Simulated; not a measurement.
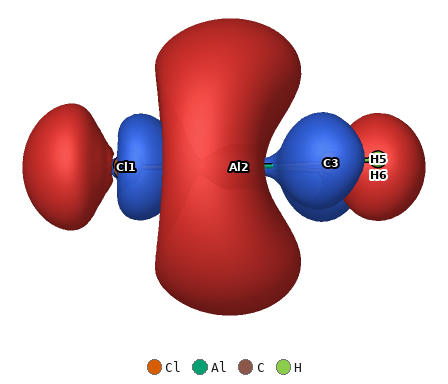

C2H2AlCl (SMILES [Cl][Al]1[CH]=[CH]1). The LUMO at ±0.06 Å⁻³ᐟ² (blue and red are the two phases), seen from one side.

Geometry: PBE0-D4/def2-TZVP.

Theory: RKS PBE0-D4/def2-TZVPP.

```xyz
6

Cl   -1.4474   -2.6358    0.9601
Al   -0.4914   -0.9103    0.3240
C     0.7533    0.1288   -0.5430
C    -0.1631    0.8899    0.1443
H     1.5912    0.4874   -1.1384
H    -0.2006    1.9761    0.2069
```

Question: Describe this orbital and give its energy.

Answer: By Hirshfeld shares it lies mainly on Al2 (about 60 %), Cl1 (about 20 %), C3 (about 10 %) and C4 (about 10 %); it is symmetric in the molecular plane (an in-plane orbital: σ, lone-pair or in-plane π type). Its energy is −1.10 eV.

Run time: the PBE0-D4/def2-TZVPP single point behind this (6 atoms in its input) took 2.9 s of wall time on 2 threads of Arm Neoverse V1. The host was shared with other jobs. The program was a development build.
